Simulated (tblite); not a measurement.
**Run report: C10H13F9, geometry relaxation (part 1 of 2)**

System: C10H13F9.
Method: GFN2-xTB geometry optimisation, gas phase (tblite 0.8.0).

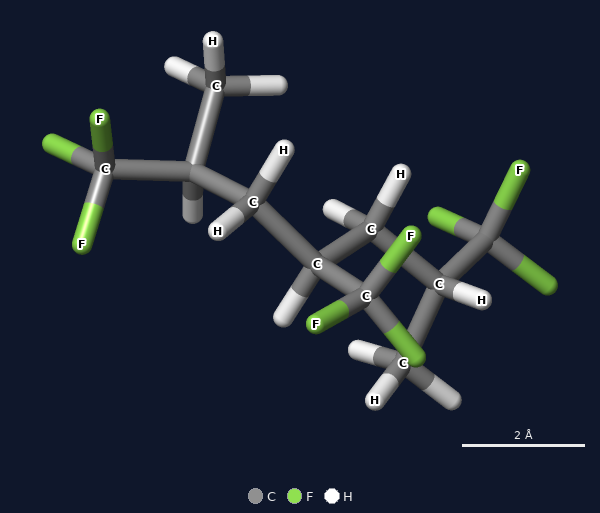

Figure 1. The structure as given in the input (stick view, seen at a tilt).

### Input
```
{"job": {"xc": "GFN2-xTB", "basis": "xTB", "kind": "relax"}, "charge": 0, "multiplicity": 1}
C     -2.353600    -1.331600     1.317900
C     -2.371700    -0.184600     0.288600
C     -0.927600     0.271900    -0.055500
C      0.036400    -0.778700    -0.633400
C      1.426600    -0.173000    -0.940400
C      2.169300     0.428700     0.264800
C      2.072100     1.961000     0.277900
C      3.654000     0.029900     0.255600
F      4.308400     0.528000     1.319100
F      3.768700    -1.321000     0.305900
F      4.267000     0.456200    -0.866600
C     -0.509700    -1.468200    -1.885000
F     -0.774200    -0.558100    -2.842100
F     -1.639800    -2.145500    -1.638000
F      0.379800    -2.344700    -2.379600
C     -3.179200     0.989300     0.854700
F     -3.225100     1.998200    -0.054100
F     -4.448400     0.618900     1.116600
F     -2.631500     1.481000     1.982700
H     -3.379200    -1.602500     1.605900
H     -1.889800    -2.220600     0.919100
H     -1.828700    -1.039900     2.232300
H     -2.869200    -0.523400    -0.596500
H     -1.015500     1.092400    -0.781900
H     -0.496500     0.705500     0.854500
H      0.182100    -1.565100     0.138900
H      1.321000     0.588800    -1.735800
H      2.043900    -0.966900    -1.379700
H      1.743500     0.040000     1.194800
H      1.034000     2.295700     0.302300
H      2.568400     2.371400     1.169700
H      2.549400     2.398600    -0.597700
```

The first line tells a small driver script what to run in tblite; the rest is the geometry in Å.

Launched with:
```bash
OMP_NUM_THREADS=1 python <driver script> task.json out
```

### Output
```
step      E/eV     max force
  0   -1923.90061    1.359
  1   -1923.99858    0.456
  2   -1924.03495    0.281
  3   -1924.04469    0.138
  4   -1924.04678    0.098
  5   -1924.04892    0.093
  6   -1924.05128    0.111
  7   -1924.05362    0.093
  8   -1924.05539    0.071
  9   -1924.05661    0.065
 10   -1924.05742    0.057
 11   -1924.05810    0.055
 12   -1924.05885    0.057
 13   -1924.05978    0.080
 14   -1924.06074    0.073
 15   -1924.06143    0.048
 16   -1924.06181    0.042
 17   -1924.06210    0.034
 18   -1924.06210    0.034
 19   -1924.06225    0.026
 20   -1924.06261    0.032
 21   -1924.06278    0.035
 22   -1924.06311    0.035
 23   -1924.06340    0.039
 24   -1924.06368    0.032
 25   -1924.06388    0.026
 26   -1924.06408    0.026
 27   -1924.06433    0.031
 28   -1924.06459    0.038
 29   -1924.06482    0.033
 30   -1924.06499    0.027
 31   -1924.06516    0.024
 32   -1924.06537    0.026
 33   -1924.06561    0.036
 34   -1924.06588    0.035
 35   -1924.06617    0.031
 36   -1924.06644    0.034
 37   -1924.06668    0.029
 38   -1924.06687    0.030
 39   -1924.06704    0.023
 40   -1924.06716    0.018
 41   -1924.06723    0.014
 42   -1924.06728    0.014
 43   -1924.06733    0.014
 44   -1924.06739    0.014
 45   -1924.06745    0.015
 46   -1924.06751    0.014
 47   -1924.06756    0.013
 48   -1924.06761    0.015
 49   -1924.06769    0.016
 50   -1924.06777    0.015
 51   -1924.06784    0.017
 52   -1924.06791    0.015
 53   -1924.06797    0.016
 54   -1924.06804    0.015
 55   -1924.06810    0.013
 56   -1924.06814    0.013
 57   -1924.06818    0.012
 58   -1924.06820    0.011
 59   -1924.06823    0.009
 60   -1924.06826    0.011
 61   -1924.06829    0.010
 62   -1924.06831    0.010
 63   -1924.06834    0.009
 64   -1924.06836    0.010
 65   -1924.06839    0.009
 66   -1924.06841    0.008
 67   -1924.06844    0.010
 68   -1924.06847    0.012
 69   -1924.06851    0.012
 70   -1924.06855    0.010
 71   -1924.06858    0.012
 72   -1924.06862    0.011
 73   -1924.06867    0.014
 74   -1924.06873    0.014
 75   -1924.06878    0.014
 76   -1924.06885    0.016
 77   -1924.06891    0.014
 78   -1924.06897    0.016
 79   -1924.06901    0.013
 80   -1924.06904    0.010
 81   -1924.06907    0.011
 82   -1924.06911    0.013
 83   -1924.06917    0.014
 84   -1924.06924    0.017
 85   -1924.06932    0.017
 86   -1924.06939    0.015
 87   -1924.06945    0.015
 88   -1924.06950    0.015
 89   -1924.06955    0.015
 90   -1924.06959    0.015
 91   -1924.06963    0.011
 92   -1924.06965    0.009
 93   -1924.06968    0.008
 94   -1924.06970    0.010
 95   -1924.06974    0.011
 96   -1924.06978    0.014
 97   -1924.06982    0.014
 98   -1924.06987    0.014
 99   -1924.06994    0.015
100   -1924.07000    0.015
101   -1924.07005    0.013
102   -1924.07008    0.009
103   -1924.07010    0.011
104   -1924.07013    0.011
105   -1924.07017    0.013
106   -1924.07021    0.014
107   -1924.07026    0.014
108   -1924.07031    0.014
109   -1924.07037    0.015
110   -1924.07046    0.018
111   -1924.07054    0.020
112   -1924.07061    0.017
113   -1924.07068    0.012
114   -1924.07074    0.014
115   -1924.07079    0.015
116   -1924.07082    0.011
117   -1924.07085    0.009
118   -1924.07086    0.006
119   -1924.07088    0.007
120   -1924.07089    0.007
121   -1924.07090    0.008
122   -1924.07092    0.007
123   -1924.07094    0.008
124   -1924.07096    0.008
125   -1924.07098    0.009
126   -1924.07100    0.009
127   -1924.07104    0.011
128   -1924.07108    0.013
129   -1924.07111    0.024
130   -1924.07116    0.013
131   -1924.07120    0.013
132   -1924.07119    0.046
133   -1924.07133    0.021
134   -1924.07141    0.016
135   -1924.07061    0.125
136   -1924.07157    0.015
137   -1924.07170    0.016
138   -1924.06758    0.250
139   -1924.07186    0.021
140   -1924.07183    0.033
141   -1924.07184    0.023
142   -1924.07183    0.025
143   -1924.07187    0.019
144   -1924.07191    0.016
145   -1924.07207    0.014
146   -1924.07266    0.030
147   -1924.06971    0.223
148   -1924.07318    0.035
149   -1924.07370    0.039
150   -1924.06940    0.125
151   -1924.07382    0.038
152   -1924.07233    0.278
153   -1924.07557    0.040
154   -1924.07680    0.053
155   -1924.07622    0.295
156   -1924.07968    0.061
157   -1924.08112    0.073
158   -1924.08028    0.298
159   -1924.08439    0.064
160   -1924.08585    0.070
161   -1924.08595    0.255
162   -1924.08985    0.051
163   -1924.09135    0.049
164   -1924.09260    0.135
165   -1924.09448    0.049
166   -1924.09519    0.050
167   -1924.09677    0.065
168   -1924.09769    0.060
169   -1924.09861    0.050
170   -1924.09939    0.047
171   -1924.10007    0.049
172   -1924.10087    0.059
173   -1924.10165    0.066
174   -1924.10257    0.056
175   -1924.10347    0.058
176   -1924.10437    0.050
177   -1924.10521    0.046
178   -1924.10588    0.047
179   -1924.10644    0.046
180   -1924.10706    0.041
181   -1924.10772    0.047
182   -1924.10834    0.059
183   -1924.10892    0.050
184   -1924.10948    0.043
185   -1924.11002    0.046
186   -1924.11058    0.057
187   -1924.11121    0.054
188   -1924.11199    0.045
189   -1924.11267    0.048
190   -1924.11334    0.046
191   -1924.11392    0.050
192   -1924.11452    0.052
193   -1924.11516    0.052
194   -1924.11584    0.051
195   -1924.11654    0.057
196   -1924.11728    0.055
197   -1924.11808    0.051
198   -1924.11890    0.042
199   -1924.11956    0.045
200   -1924.12008    0.041
201   -1924.12050    0.039
202   -1924.12099    0.033
203   -1924.12145    0.040
204   -1924.12200    0.051
205   -1924.12261    0.058
206   -1924.12337    0.054
207   -1924.12417    0.041
208   -1924.12482    0.047
209   -1924.12532    0.047
210   -1924.12580    0.052
211   -1924.12633    0.047
212   -1924.12697    0.064
213   -1924.12750    0.059
214   -1924.12780    0.068
215   -1924.12833    0.040
216   -1924.12896    0.036
217   -1924.12998    0.050
218   -1924.13069    0.054
219   -1924.13153    0.071
220   -1924.13252    0.063
221   -1924.13339    0.085
222   -1924.13403    0.052
223   -1924.13443    0.054
224   -1924.13496    0.042
225   -1924.13535    0.036
226   -1924.13583    0.035
227   -1924.13602    0.032
228   -1924.13630    0.038
229   -1924.13652    0.039
230   -1924.13674    0.029
231   -1924.13692    0.025
232   -1924.13708    0.029
233   -1924.13723    0.033
234   -1924.13740    0.028
235   -1924.13758    0.021
236   -1924.13777    0.019
237   -1924.13791    0.018
238   -1924.13803    0.017
239   -1924.13813    0.018
240   -1924.13821    0.015
241   -1924.13829    0.019
242   -1924.13836    0.017
243   -1924.13844    0.017
244   -1924.13853    0.020
245   -1924.13864    0.020
246   -1924.13874    0.023
247   -1924.13885    0.021
248   -1924.13896    0.023
249   -1924.13906    0.021
250   -1924.13914    0.017
251   -1924.13921    0.018
252   -1924.13929    0.017
253   -1924.13936    0.017
254   -1924.13942    0.012
255   -1924.13946    0.012
256   -1924.13950    0.013
257   -1924.13954    0.017
258   -1924.13958    0.015
259   -1924.13962    0.012
260   -1924.13965    0.013
261   -1924.13969    0.011
262   -1924.13973    0.014
263   -1924.13977    0.015
264   -1924.13981    0.015
265   -1924.13984    0.013
266   -1924.13988    0.015
267   -1924.13993    0.016
268   -1924.14000    0.017
269   -1924.14007    0.018
270   -1924.14014    0.017
271   -1924.14020    0.014
272   -1924.14025    0.013
273   -1924.14028    0.012
274   -1924.14031    0.014
275   -1924.14034    0.013
276   -1924.14036    0.009
277   -1924.14038    0.009
278   -1924.14041    0.011
279   -1924.14043    0.010
280   -1924.14045    0.010
281   -1924.14048    0.011
282   -1924.14050    0.010
283   -1924.14053    0.013
284   -1924.14056    0.010
285   -1924.14058    0.010
286   -1924.14061    0.010
287   -1924.14064    0.012
288   -1924.14068    0.013
289   -1924.14072    0.011
290   -1924.14076    0.011
291   -1924.14080    0.011
292   -1924.14085    0.018
293   -1924.14091    0.020
294   -1924.14099    0.019
295   -1924.14108    0.019
296   -1924.14119    0.020
297   -1924.14130    0.021
298   -1924.14141    0.020
299   -1924.14150    0.015
300   -1924.14157    0.015
301   -1924.14164    0.019
302   -1924.14170    0.018
303   -1924.14176    0.017
304   -1924.14181    0.013
305   -1924.14185    0.012
306   -1924.14188    0.012
307   -1924.14191    0.008
308   -1924.14193    0.009
309   -1924.14195    0.009
310   -1924.14197    0.008
311   -1924.14198    0.008
312   -1924.14200    0.007
313   -1924.14201    0.007
314   -1924.14203    0.007
315   -1924.14204    0.006
316   -1924.14205    0.005
317   -1924.14206    0.006
318   -1924.14207    0.009
319   -1924.14208    0.008
320   -1924.14210    0.006
321   -1924.14211    0.005
322   -1924.14212    0.007
323   -1924.14213    0.008
324   -1924.14214    0.007
325   -1924.14214    0.006
326   -1924.14215    0.004
327   -1924.14216    0.006
328   -1924.14217    0.007
329   -1924.14218    0.006
330   -1924.14218    0.006
331   -1924.14219    0.007
332   -1924.14220    0.009
333   -1924.14222    0.009
334   -1924.14223    0.008
335   -1924.14224    0.009
336   -1924.14225    0.007
337   -1924.14226    0.006
338   -1924.14227    0.006
339   -1924.14228    0.005
340   -1924.14228    0.004
341   -1924.14228    0.004
```

### Trajectory as extended XYZ (Å, eV, eV/Å), 12 frames, from step=0 to step=341
```
32
Properties=species:S:1:pos:R:3:forces:R:3 step=0 energy=-1923.90061
C    -2.3536   -1.3316    1.3179   -0.5010   0.2430   0.3920
C    -2.3717   -0.1846    0.2886    0.9300  -0.5070   0.8510
C    -0.9276    0.2719   -0.0555   -0.4400   0.6700  -0.2280
C     0.0364   -0.7787   -0.6334    0.2460  -0.2130   1.1420
C     1.4266   -0.1730   -0.9404    0.0090  -0.0300  -0.7400
C     2.1693    0.4287    0.2648   -0.2810   0.4640   0.0120
C     2.0721    1.9610    0.2779    0.1120   0.2680   0.3860
C     3.6540    0.0299    0.2556   -0.5950  -0.1600  -0.1440
F     4.3084    0.5280    1.3191   -0.0350  -0.2120  -0.4480
F     3.7687   -1.3210    0.3059    0.2640   0.5330  -0.0430
F     4.2670    0.4562   -0.8666    0.0240  -0.2560   0.5230
C    -0.5097   -1.4682   -1.8850    0.2990   0.5050   0.2920
F    -0.7742   -0.5581   -2.8421   -0.0450  -0.4070   0.0130
F    -1.6398   -2.1455   -1.6380    0.1670  -0.0500  -0.2870
F     0.3798   -2.3447   -2.3796   -0.3210   0.1200  -0.0790
C    -3.1792    0.9893    0.8547    0.2660  -0.2380  -0.5190
F    -3.2251    1.9982   -0.0541   -0.1420  -0.2290   0.6070
F    -4.4484    0.6189    1.1166    0.5030   0.3980   0.0240
F    -2.6315    1.4810    1.9827   -0.3800  -0.0080  -0.3420
H    -3.3792   -1.6025    1.6059    0.2800   0.1300  -0.1450
H    -1.8898   -2.2206    0.9191    0.0780  -0.0690  -0.1760
H    -1.8287   -1.0399    2.2323   -0.0330   0.0490  -0.2110
H    -2.8692   -0.5234   -0.5965   -0.4600  -0.0780  -0.5570
H    -1.0155    1.0924   -0.7819    0.0400  -0.1110   0.0190
H    -0.4965    0.7055    0.8545    0.0290  -0.2490  -0.1260
H     0.1821   -1.5651    0.1389   -0.0840   0.1630  -0.4300
H     1.3210    0.5888   -1.7358   -0.0060  -0.1830   0.3850
H     2.0439   -0.9669   -1.3797   -0.0860   0.0140   0.1170
H     1.7435    0.0400    1.1948    0.1260  -0.0890   0.0200
H     1.0340    2.2957    0.3023    0.1650  -0.1520  -0.0390
H     2.5684    2.3714    1.1697   -0.1200  -0.1800  -0.2800
H     2.5494    2.3986   -0.5977   -0.0070  -0.1360   0.0100
32
Properties=species:S:1:pos:R:3:forces:R:3 step=31 energy=-1924.06516
C    -2.3557   -1.3340    1.3318    0.0100  -0.0110   0.0000
C    -2.3498   -0.2211    0.2862    0.0020  -0.0080  -0.0150
C    -0.9401    0.2761   -0.0739    0.0080   0.0070  -0.0070
C     0.0400   -0.7827   -0.5963    0.0010  -0.0050  -0.0050
C     1.4102   -0.1673   -0.9323    0.0050   0.0030   0.0050
C     2.1350    0.4500    0.2785   -0.0020  -0.0030   0.0050
C     2.0748    1.9773    0.2953   -0.0060   0.0030   0.0010
C     3.6013    0.0254    0.2484    0.0020   0.0010  -0.0050
F     4.2946    0.5143    1.2857   -0.0160   0.0100   0.0000
F     3.7410   -1.3096    0.3005   -0.0070  -0.0080   0.0020
F     4.2298    0.4318   -0.8619    0.0120  -0.0040  -0.0060
C    -0.4868   -1.4486   -1.8678   -0.0090  -0.0010  -0.0050
F    -0.8107   -0.5559   -2.8123   -0.0110   0.0110   0.0010
F    -1.5825   -2.1941   -1.6542    0.0000  -0.0080   0.0020
F     0.4108   -2.2791   -2.4162    0.0140   0.0140   0.0100
C    -3.1355    0.9700    0.8293    0.0080  -0.0060   0.0010
F    -3.1855    1.9894   -0.0430    0.0050   0.0030  -0.0030
F    -4.4033    0.6540    1.1168    0.0070   0.0010   0.0030
F    -2.5986    1.4681    1.9554    0.0050  -0.0010   0.0000
H    -3.3762   -1.5616    1.6291   -0.0040   0.0140   0.0090
H    -1.9203   -2.2386    0.9210   -0.0040  -0.0230  -0.0060
H    -1.7950   -1.0338    2.2140    0.0050   0.0110   0.0120
H    -2.8914   -0.5463   -0.6064    0.0090  -0.0110  -0.0140
H    -1.0297    1.0633   -0.8261   -0.0070   0.0150  -0.0140
H    -0.5056    0.7117    0.8269    0.0070   0.0080   0.0100
H     0.1721   -1.5821    0.1387   -0.0020   0.0000   0.0180
H     1.2839    0.5964   -1.7022   -0.0200   0.0090   0.0040
H     2.0358   -0.9552   -1.3578   -0.0020  -0.0090  -0.0020
H     1.7355    0.0449    1.2137   -0.0170  -0.0090  -0.0040
H     1.0456    2.3195    0.3117   -0.0130   0.0090   0.0020
H     2.5820    2.3694    1.1735    0.0120  -0.0070   0.0060
H     2.5592    2.3804   -0.5911    0.0090  -0.0030  -0.0030
32
Properties=species:S:1:pos:R:3:forces:R:3 step=62 energy=-1924.06831
C    -2.3353   -1.3306    1.3360   -0.0010  -0.0010   0.0050
C    -2.3426   -0.2270    0.2797    0.0040  -0.0020   0.0020
C    -0.9395    0.2797   -0.0888    0.0020   0.0020  -0.0020
C     0.0420   -0.7786   -0.6067    0.0000   0.0010   0.0000
C     1.4052   -0.1509   -0.9436   -0.0020  -0.0050  -0.0020
C     2.1241    0.4528    0.2775   -0.0030   0.0020  -0.0030
C     2.0793    1.9806    0.3046    0.0030   0.0000  -0.0010
C     3.5854    0.0117    0.2651   -0.0030   0.0010  -0.0010
F     4.2724    0.5074    1.3032    0.0030  -0.0090   0.0020
F     3.7065   -1.3246    0.3367    0.0010   0.0050  -0.0030
F     4.2312    0.3952   -0.8435    0.0010  -0.0030   0.0010
C    -0.4923   -1.4529   -1.8705    0.0010   0.0010   0.0010
F    -0.8862   -0.5663   -2.7943    0.0030  -0.0020   0.0030
F    -1.5472   -2.2475   -1.6284    0.0000   0.0010  -0.0040
F     0.4230   -2.2368   -2.4557   -0.0010   0.0050  -0.0020
C    -3.1292    0.9644    0.8199   -0.0020   0.0030  -0.0060
F    -3.1854    1.9800   -0.0565    0.0030   0.0030  -0.0040
F    -4.3948    0.6487    1.1158    0.0010   0.0000   0.0080
F    -2.5857    1.4686    1.9405   -0.0060  -0.0020   0.0000
H    -3.3487   -1.5210    1.6808    0.0000  -0.0050   0.0000
H    -1.9473   -2.2537    0.9175    0.0030   0.0030   0.0030
H    -1.7297   -1.0369    2.1908    0.0020  -0.0020  -0.0010
H    -2.8838   -0.5633   -0.6094    0.0000  -0.0040   0.0000
H    -1.0382    1.0607   -0.8470   -0.0010   0.0000   0.0000
H    -0.5036    0.7256    0.8068   -0.0070   0.0030  -0.0020
H     0.1791   -1.5731    0.1334   -0.0010   0.0070  -0.0010
H     1.2657    0.6234   -1.7008    0.0020  -0.0020   0.0070
H     2.0364   -0.9267   -1.3830    0.0000  -0.0010   0.0000
H     1.7085    0.0446    1.2047   -0.0050   0.0080   0.0000
H     1.0536    2.3351    0.3233    0.0060  -0.0020  -0.0020
H     2.5917    2.3595    1.1859   -0.0030  -0.0010  -0.0010
H     2.5699    2.3836   -0.5787    0.0020  -0.0010   0.0020
32
Properties=species:S:1:pos:R:3:forces:R:3 step=93 energy=-1924.06968
C    -2.2962   -1.3232    1.3618   -0.0010  -0.0040   0.0000
C    -2.3407   -0.2383    0.2866   -0.0040  -0.0010   0.0040
C    -0.9529    0.2915   -0.1071   -0.0050  -0.0030   0.0030
C     0.0370   -0.7614   -0.6206    0.0030   0.0070   0.0010
C     1.3977   -0.1270   -0.9528    0.0060   0.0050  -0.0020
C     2.1167    0.4604    0.2764    0.0030   0.0010   0.0020
C     2.1160    1.9888    0.2941    0.0000   0.0010  -0.0010
C     3.5642   -0.0239    0.2913    0.0010  -0.0010  -0.0030
F     4.2388    0.4290    1.3569   -0.0070   0.0010  -0.0010
F     3.6455   -1.3643    0.3362   -0.0040  -0.0020   0.0070
F     4.2490    0.3634   -0.7922    0.0030  -0.0030  -0.0050
C    -0.4960   -1.4386   -1.8836    0.0030   0.0010   0.0030
F    -0.9187   -0.5542   -2.7969    0.0060  -0.0040  -0.0040
F    -1.5320   -2.2556   -1.6339   -0.0010   0.0020  -0.0010
F     0.4275   -2.1995   -2.4854    0.0010  -0.0010  -0.0010
C    -3.1513    0.9424    0.8148    0.0000   0.0010   0.0000
F    -3.2413    1.9418   -0.0770    0.0040   0.0000  -0.0020
F    -4.4058    0.5995    1.1285    0.0010   0.0010   0.0000
F    -2.6112    1.4775    1.9225    0.0030   0.0020  -0.0020
H    -3.3005   -1.5292    1.7236   -0.0020   0.0000   0.0020
H    -1.8952   -2.2453    0.9537    0.0050  -0.0030  -0.0030
H    -1.6849   -1.0035    2.2031   -0.0020   0.0040  -0.0010
H    -2.8830   -0.6033   -0.5905    0.0010  -0.0010   0.0050
H    -1.0750    1.0575   -0.8775   -0.0020  -0.0010   0.0070
H    -0.5142    0.7619    0.7745   -0.0040  -0.0010  -0.0010
H     0.1769   -1.5542    0.1206    0.0010   0.0040  -0.0030
H     1.2547    0.6584   -1.6972   -0.0020   0.0040  -0.0050
H     2.0301   -0.8939   -1.4053    0.0000  -0.0030  -0.0040
H     1.6739    0.0728    1.1996   -0.0050  -0.0020   0.0000
H     1.1000    2.3704    0.2751   -0.0010   0.0000   0.0070
H     2.6088    2.3587    1.1902   -0.0020   0.0000   0.0000
H     2.6468    2.3729   -0.5741    0.0010  -0.0020  -0.0030
```

Time and hardware: the GFN2-xTB geometry optimisation behind this (32 atoms in its input) took 6 s of wall time on one thread of Arm Neoverse V1. The host was shared with other jobs.
